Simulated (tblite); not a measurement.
## Saddle-point search of C6H8O2

The run: saddle-point search of C6H8O2 (allyl acrylate). Method and program: GFN2-xTB saddle search (eigenvector following) and harmonic vibrations, gas phase (tblite 0.8.0).

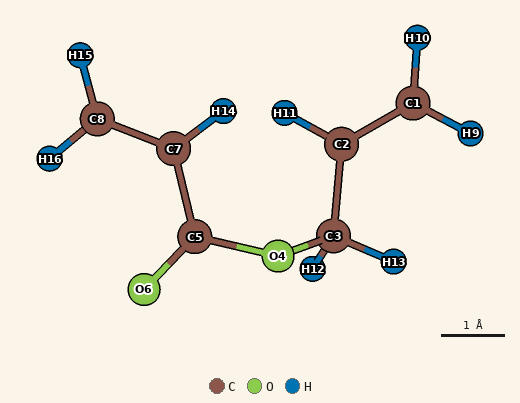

**Figure 1.** The input geometry (ball-and-stick view, seen at a tilt; atoms are numbered from 1 in the order of the input).

### The input
```
{"job": {"xc": "GFN2-xTB", "basis": "xTB", "kind": "saddle"}, "charge": 0, "multiplicity": 1}
C     -2.518825     0.928400     0.051738
C     -1.446997     0.188936     0.266873
C     -1.126858    -1.052089    -0.513418
O      0.114954    -1.023838    -1.211733
C      1.279802    -0.918182    -0.492156
O      1.975606    -1.876795    -0.300553
C      1.628540     0.459625    -0.078671
C      2.644678     0.691105     0.742397
H     -3.227375     0.686199    -0.723081
H     -2.739314     1.798217     0.646662
H     -0.748952     0.442652     1.054170
H     -1.133517    -1.918610     0.165837
H     -1.869771    -1.210851    -1.298332
H      1.018412     1.250636    -0.490185
H      2.922073     1.684374     1.052135
H      3.227545    -0.129779     1.128318
```

The first line tells a small driver script what to run in tblite; the rest is the geometry in Å.

Launch command:
```bash
OMP_NUM_THREADS=1 python <driver script> task.json out
```

### What the program printed
```
step      E/eV     max force
  0    -679.54002   0.0212
  1    -679.54228   0.0843
  2    -679.54053   0.0217
  3    -679.54147   0.0193
  4    -679.54287   0.0552
  5    -679.54205   0.0184
  6    -679.54286   0.0112
  7    -679.54383   0.0326
  8    -679.54327   0.0103
  9    -679.54379   0.0136
 10    -679.54424   0.0171
 11    -679.54465   0.0120
 12    -679.54513   0.0184
 13    -679.54552   0.0122
 14    -679.54583   0.0289
 15    -679.54594   0.0238
 16    -679.54596   0.0010
lowest wavenumbers (cm-1): -105.4 41.9 71.8 76.4 216.5 242.0
```

### Trajectory as extended XYZ (Å, eV, eV/Å), 7 of the 12 frames kept, from step=0 to step=16
```
16
Properties=species:S:1:pos:R:3:forces:R:3 step=0 energy=-679.54002
C    -2.5188    0.9284    0.0517    0.0120  -0.0040   0.0010
C    -1.4470    0.1889    0.2669   -0.0100  -0.0020   0.0030
C    -1.1269   -1.0521   -0.5134    0.0000  -0.0050   0.0000
O     0.1150   -1.0238   -1.2117   -0.0050   0.0170  -0.0080
C     1.2798   -0.9182   -0.4922   -0.0110   0.0150  -0.0020
O     1.9756   -1.8768   -0.3006   -0.0090  -0.0120   0.0150
C     1.6285    0.4596   -0.0787    0.0050   0.0030  -0.0040
C     2.6447    0.6911    0.7424   -0.0010   0.0010  -0.0020
H    -3.2274    0.6862   -0.7231    0.0080   0.0060  -0.0080
H    -2.7393    1.7982    0.6467    0.0050   0.0010   0.0010
H    -0.7490    0.4427    1.0542   -0.0040  -0.0130   0.0090
H    -1.1335   -1.9186    0.1658    0.0130  -0.0070  -0.0020
H    -1.8698   -1.2109   -1.2983   -0.0050  -0.0080   0.0050
H     1.0184    1.2506   -0.4902    0.0050   0.0050  -0.0060
H     2.9221    1.6844    1.0521    0.0010   0.0020  -0.0010
H     3.2275   -0.1298    1.1283   -0.0020   0.0000   0.0010
16
Properties=species:S:1:pos:R:3:forces:R:3 step=2 energy=-679.54053
C    -2.5020    0.9367    0.0474   -0.0060   0.0150   0.0010
C    -1.4443    0.1813    0.2739    0.0100  -0.0190   0.0030
C    -1.1293   -1.0585   -0.5100    0.0000  -0.0040  -0.0010
O     0.1132   -1.0390   -1.2077   -0.0020   0.0110  -0.0030
C     1.2791   -0.9202   -0.4929   -0.0050   0.0060  -0.0020
O     1.9886   -1.8709   -0.3110   -0.0090  -0.0030   0.0080
C     1.6156    0.4595   -0.0750    0.0030   0.0010  -0.0030
C     2.6362    0.6971    0.7389   -0.0020   0.0020  -0.0020
H    -3.2004    0.7098   -0.7407   -0.0040   0.0050  -0.0170
H    -2.7205    1.8051    0.6451    0.0050   0.0010   0.0010
H    -0.7564    0.4193    1.0745    0.0070  -0.0100   0.0170
H    -1.1409   -1.9269    0.1669    0.0090  -0.0050  -0.0010
H    -1.8725   -1.2115   -1.2959   -0.0040  -0.0060   0.0040
H     0.9968    1.2469   -0.4804    0.0020   0.0040  -0.0050
H     2.9085    1.6916    1.0488   -0.0010   0.0020  -0.0010
H     3.2283   -0.1203    1.1181   -0.0020   0.0000   0.0010
16
Properties=species:S:1:pos:R:3:forces:R:3 step=5 energy=-679.54205
C    -2.4786    0.9484    0.0386    0.0040   0.0020  -0.0010
C    -1.4434    0.1682    0.2866    0.0010  -0.0050   0.0040
C    -1.1325   -1.0692   -0.5028   -0.0010  -0.0030   0.0000
O     0.1085   -1.0515   -1.2038    0.0030   0.0040   0.0020
C     1.2763   -0.9200   -0.4955    0.0030  -0.0060  -0.0020
O     2.0002   -1.8624   -0.3256   -0.0140   0.0120   0.0000
C     1.5993    0.4611   -0.0707    0.0020  -0.0010  -0.0010
C     2.6264    0.7046    0.7331   -0.0040   0.0000  -0.0020
H    -3.1592    0.7447   -0.7716    0.0070   0.0060  -0.0040
H    -2.6952    1.8155    0.6391    0.0050   0.0010   0.0000
H    -0.7726    0.3831    1.1085   -0.0030  -0.0080   0.0040
H    -1.1433   -1.9402    0.1705    0.0040  -0.0030   0.0000
H    -1.8778   -1.2179   -1.2876   -0.0020  -0.0030   0.0030
H     0.9683    1.2444   -0.4651    0.0000   0.0000  -0.0020
H     2.8924    1.7001    1.0457   -0.0030   0.0010   0.0000
H     3.2312   -0.1090    1.1007   -0.0040   0.0030   0.0000
16
Properties=species:S:1:pos:R:3:forces:R:3 step=8 energy=-679.54327
C    -2.4595    0.9564    0.0331    0.0080  -0.0040  -0.0010
C    -1.4440    0.1557    0.2971   -0.0040   0.0020   0.0020
C    -1.1351   -1.0784   -0.4985    0.0000  -0.0020   0.0000
O     0.1039   -1.0540   -1.2033    0.0000   0.0010   0.0000
C     1.2720   -0.9182   -0.4964    0.0000  -0.0020  -0.0010
O     2.0001   -1.8576   -0.3284   -0.0050   0.0040   0.0000
C     1.5889    0.4637   -0.0698    0.0000   0.0000  -0.0010
C     2.6197    0.7113    0.7279   -0.0030   0.0010  -0.0010
H    -3.1252    0.7718   -0.7941    0.0090   0.0050   0.0010
H    -2.6739    1.8224    0.6359    0.0050   0.0010   0.0000
H    -0.7870    0.3520    1.1349   -0.0040  -0.0060   0.0000
H    -1.1415   -1.9528    0.1702    0.0020  -0.0020  -0.0010
H    -1.8824   -1.2242   -1.2819   -0.0010  -0.0010   0.0010
H     0.9501    1.2440   -0.4574   -0.0010   0.0000  -0.0020
H     2.8815    1.7075    1.0419   -0.0030   0.0010   0.0000
H     3.2321   -0.0996    1.0888   -0.0030   0.0020   0.0000
16
Properties=species:S:1:pos:R:3:forces:R:3 step=10 energy=-679.54424
C    -2.4391    0.9638    0.0288    0.0130  -0.0110  -0.0010
C    -1.4445    0.1418    0.3077   -0.0100   0.0100   0.0010
C    -1.1377   -1.0882   -0.4953    0.0000  -0.0010   0.0000
O     0.0989   -1.0533   -1.2046   -0.0010   0.0000   0.0000
C     1.2665   -0.9158   -0.4966    0.0000   0.0000   0.0000
O     1.9952   -1.8541   -0.3257   -0.0020   0.0010   0.0010
C     1.5792    0.4670   -0.0704   -0.0010   0.0010  -0.0010
C     2.6127    0.7188    0.7225   -0.0020   0.0010  -0.0010
H    -3.0898    0.7989   -0.8146    0.0120   0.0030   0.0070
H    -2.6503    1.8287    0.6344    0.0040   0.0000   0.0010
H    -0.8014    0.3191    1.1605   -0.0070  -0.0040  -0.0050
H    -1.1381   -1.9667    0.1677    0.0000  -0.0010  -0.0010
H    -1.8873   -1.2309   -1.2770    0.0000  -0.0010   0.0010
H     0.9337    1.2444   -0.4528    0.0000  -0.0010  -0.0020
H     2.8705    1.7158    1.0371   -0.0020   0.0010  -0.0010
H     3.2315   -0.0894    1.0784   -0.0020   0.0020   0.0000
16
Properties=species:S:1:pos:R:3:forces:R:3 step=13 energy=-679.54552
C    -2.3921    0.9764    0.0351    0.0060  -0.0060   0.0000
C    -1.4357    0.1137    0.3242   -0.0060   0.0050   0.0000
C    -1.1430   -1.1062   -0.4998   -0.0030   0.0000   0.0010
O     0.0942   -1.0651   -1.2081    0.0040  -0.0010   0.0010
C     1.2562   -0.9177   -0.4919    0.0050  -0.0060   0.0020
O     1.9834   -1.8528   -0.2985   -0.0070   0.0100   0.0000
C     1.5605    0.4722   -0.0831    0.0010  -0.0010   0.0010
C     2.5866    0.7404    0.7141   -0.0020   0.0000  -0.0010
H    -3.0226    0.8526   -0.8303    0.0070   0.0020   0.0080
H    -2.5896    1.8359    0.6529    0.0010  -0.0030  -0.0010
H    -0.8105    0.2513    1.1976   -0.0060  -0.0020  -0.0070
H    -1.1486   -1.9963    0.1474   -0.0010   0.0020  -0.0020
H    -1.8938   -1.2289   -1.2838    0.0020   0.0010   0.0020
H     0.9118    1.2405   -0.4785    0.0010  -0.0020   0.0000
H     2.8353    1.7431    1.0181   -0.0010  -0.0010  -0.0020
H     3.2079   -0.0592    1.0846   -0.0020   0.0030  -0.0010
16
Properties=species:S:1:pos:R:3:forces:R:3 step=16 energy=-679.54596
C    -2.3564    0.9824    0.0535    0.0000   0.0000   0.0000
C    -1.4247    0.0899    0.3308    0.0000   0.0000   0.0000
C    -1.1499   -1.1159   -0.5192    0.0000   0.0000   0.0000
O     0.1013   -1.0917   -1.2034    0.0000   0.0000   0.0000
C     1.2496   -0.9276   -0.4688    0.0000   0.0000   0.0000
O     1.9716   -1.8576   -0.2364    0.0000   0.0010   0.0000
C     1.5473    0.4731   -0.0938    0.0000   0.0000   0.0000
C     2.5679    0.7663    0.7015    0.0000   0.0000   0.0000
H    -2.9788    0.8970   -0.8220    0.0000   0.0000   0.0000
H    -2.5408    1.8297    0.6919    0.0000   0.0000   0.0000
H    -0.8072    0.1899    1.2145    0.0000   0.0000   0.0000
H    -1.1899   -2.0206    0.1064    0.0000   0.0000   0.0000
H    -1.8894   -1.2002   -1.3187    0.0000   0.0000   0.0000
H     0.8982    1.2284   -0.5126    0.0000   0.0000   0.0000
H     2.8109    1.7777    0.9798    0.0000   0.0000   0.0000
H     3.1904   -0.0205    1.0965    0.0000   0.0000   0.0000
```

### Summary

```tsv
quantity	value
outcome	converged
total energy	−679.5460 eV
point group	C1
hardware	1 CPU thread, shared host
wall time	3.4 s
peak memory	0.2 GiB
```

Hardware used: one thread of Arm Neoverse V2. The machine was shared with other jobs.
